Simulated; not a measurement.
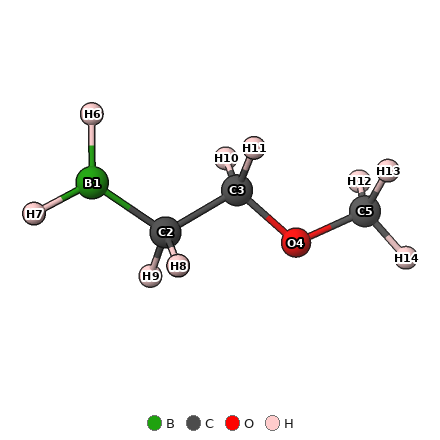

The system is C3H9BO, SMILES BCCOC; the picture shows the reference structure. 
- First axis: angle C3–O4–C5 (carried through 180). Second axis: change of the bonds O4–C3, O4–C5, all alike.
- Nothing is relaxed (all other coordinates rigid).
- The grid has 15 × 15 points.
- Points are written as (first, second).
- All energies are given in kJ/mol relative to the relaxed molecule at the same level.
- Level of theory: RHF/def2-SVP.

Its coordinates:

```yaml
atoms:
  - { symbol: B, position_ang: [-1.0783, 2.0292, 1.1100] }
  - { symbol: C, position_ang: [-1.0721, 0.7462, 0.1999] }
  - { symbol: C, position_ang: [0.2377, -0.0056, 0.0733] }
  - { symbol: O, position_ang: [0.0654, -1.1054, -0.7597] }
  - { symbol: C, position_ang: [1.1945, -1.8805, -0.9604] }
  - { symbol: H, position_ang: [-0.0965, 2.4102, 1.6931] }
  - { symbol: H, position_ang: [-2.0930, 2.6600, 1.2368] }
  - { symbol: H, position_ang: [-1.8503, 0.0667, 0.5707] }
  - { symbol: H, position_ang: [-1.4264, 1.0363, -0.7974] }
  - { symbol: H, position_ang: [1.0168, 0.6547, -0.3298] }
  - { symbol: H, position_ang: [0.5850, -0.3321, 1.0624] }
  - { symbol: H, position_ang: [2.0044, -1.3067, -1.4257] }
  - { symbol: H, position_ang: [1.5717, -2.3009, -0.0209] }
  - { symbol: H, position_ang: [0.9282, -2.7014, -1.6235] }
```

Range: angle C3–O4–C5 (carried through 180) from 97.4 to 262.6°; change of the bonds O4–C3, O4–C5, all alike from −0.153 to 0.236 Å.

> What landscape does the calculation give?

The lowest grid point is at (121.0°, −0.014 Å), 3.6 kJ/mol from the relaxed molecule at the same level. There is a further well near (227.2°, 0.014 Å) (57 kJ/mol above the lowest at that grid point). The highest grid point, (262.6°, −0.153 Å), lies 1228 kJ/mol above the lowest. On the interpolated surface the easiest way out of the lowest well to the well at about (230°, 0.01 Å) passes a barrier of about 141 kJ/mol. Round the minimum the valley is somewhat tilted: raising the first coordinate shifts the best value of the second coordinate downwards (coupling k₁₂/√(k₁₁k₂₂) about 0.2).

```csv
"second ↓, first →",97.4,109.2,121.0,132.8,144.6,156.4,168.2,180.0,191.8,203.6,215.4,227.2,239.0,250.8,262.6
0.236,160,146,157,183,218,256,286,301,295,271,236,203,189,230,432
0.208,135,119,129,155,190,228,259,274,268,243,209,176,164,214,437
0.180,112,93,102,128,164,202,232,247,241,217,183,151,141,200,446
0.153,93,71,79,105,141,178,209,224,218,193,159,128,122,190,459
0.125,75,50,57,82,118,156,186,201,195,171,137,107,105,185,479
0.097,61,32,38,63,99,136,167,181,175,151,117,89,91,183,505
0.069,51,19,22,47,82,120,150,164,158,134,101,75,82,188,539
0.042,47,9,11,35,70,108,138,152,146,122,90,65,78,199,580
0.014,47,5,4,27,63,100,130,143,137,114,82,60,80,217,632
−0.014,55,6,4,26,60,97,127,140,134,111,81,62,89,243,695
−0.042,70,15,10,30,65,101,130,143,137,115,86,70,106,280,770
−0.069,93,32,23,42,76,112,140,154,148,126,98,87,132,326,856
−0.097,128,58,46,64,96,132,160,173,167,146,120,113,169,386,961
−0.125,175,97,80,96,127,162,190,202,197,176,153,152,220,460,1085
−0.153,237,148,127,140,171,205,231,244,238,219,199,203,285,552,1231
```

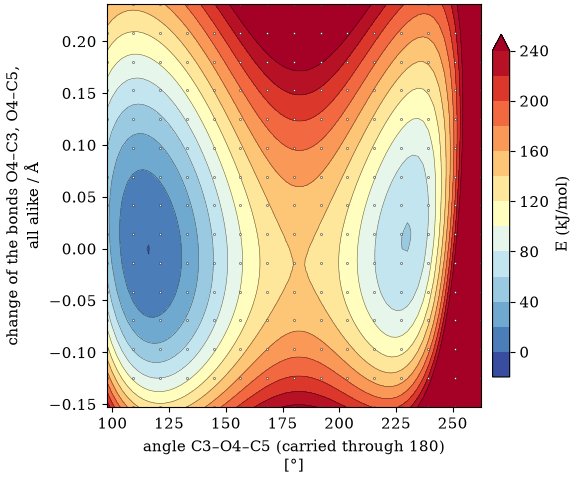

The picture shows filled contours, dots at the grid points, one colour for all values above the top of the scale. Between grid points the surface is interpolated.

Time for the 225 points that were run: 17 min on 1 thread of Arm Neoverse N1, on a shared host.
